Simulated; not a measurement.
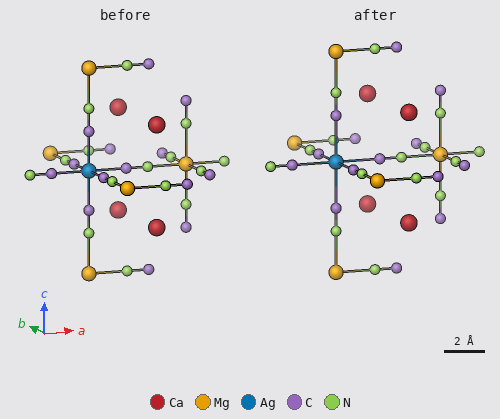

The structure of crystalline Ca₂MgAgC₆N₆ (a generated structure, set up in Fm-3m) (coarse preliminary run) before (left) and after (right) a relaxation, at one scale.

A ball-and-stick model of the atoms within 5.8 Å of the atom that moves most (axes of the conventional cell (4 times the calculation's cell)), seen slightly off an axis. Lengths and directions refer to the drawn axes.

The calculation used DFT PBE, scalar-relativistic, plane waves, PAW. (plane-wave cutoff 420 eV; k-point mesh 4 × 4 × 4; occupations gaussian; smearing width 0.1 eV; no spin polarisation; cell and atoms relaxed; force threshold 0.04 eV/Å; at most 70 steps)

### Describe what moved and what it gained.

Over 6 accepted moves (8 points after the start) the energy falls by 210 meV per atom. The largest force component goes from 3.4 to 0.013 eV/Å. The pressure goes from 10.60 to 0.02 GPa. At 2 points the geometry stayed and the basis and grid were re-selected for the new cell (energy shift of 15.5 meV per atom at most each time). The largest moves relative to the cell, 0.20 Å, are those of C atoms. Largest moves by element: C 0.20 Å, N 0.12 Å. Ca and Ag and Mg stay in place. The drawn cell changes as follows: a = b = c 10.534 → 11.318 Å (+7.4 %); the volume changes by +24.0 %. Near-neighbour distances that change, for instance: Ag–C 2.022 → 2.373 Å, Mg–N 2.075 → 2.113 Å. The space group stays Fm-3m (No. 225). The run took 120 s on 1 thread of Intel(R) Xeon(R) Platinum 8175M CPU @ 2.50GHz (Skylake/Cascade Lake) (shared host), peak memory 0.72 GiB.
